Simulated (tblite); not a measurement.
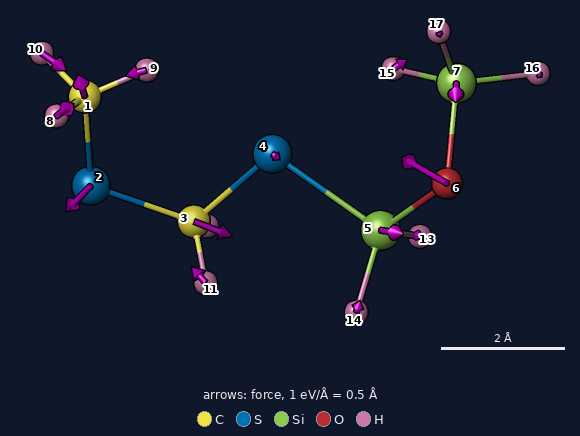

Starting geometry of C2H10OS2Si2 with the computed forces as purple arrows. Style: ball-and-stick. Shown at a tilt.

Computed with GFN2-xTB geometry optimisation, gas phase in tblite 0.8.0. 

Question: What follows when this structure is relaxed?

Answer: It isn't relaxed: the largest force vector, on the O atom, is 2.82 eV/Å. The final displacements have little in common with the starting forces (cosine between the two patterns 0.21). The atom that moves furthest after the best rigid fit is an H atom (3.27 Å). By element the largest moves are H 3.27 Å, S 1.58 Å, Si 1.50 Å, O 1.24 Å, C 1.17 Å. Near-neighbour distances that change, for instance: S–Si 4.806 → 3.332 Å, S–Si 3.279 → 4.524 Å, Si–Si 2.753 → 3.171 Å, O–Si 1.732 → 1.624 Å. Among the angles between lasting bonds that change: Si–O–Si 106.8° → 158.5°, C–S–C 114.4° → 98.8°, H–Si–H 109.2° → 115.3°. Among other motions, groups turn about C–S by about 150°, O–Si by about 135°, C–S by about 60°. The energy falls by 1.381 eV in 287 geometry steps. Cost: 4.7 s on 1 thread of Arm Neoverse N1, with other jobs on the host.
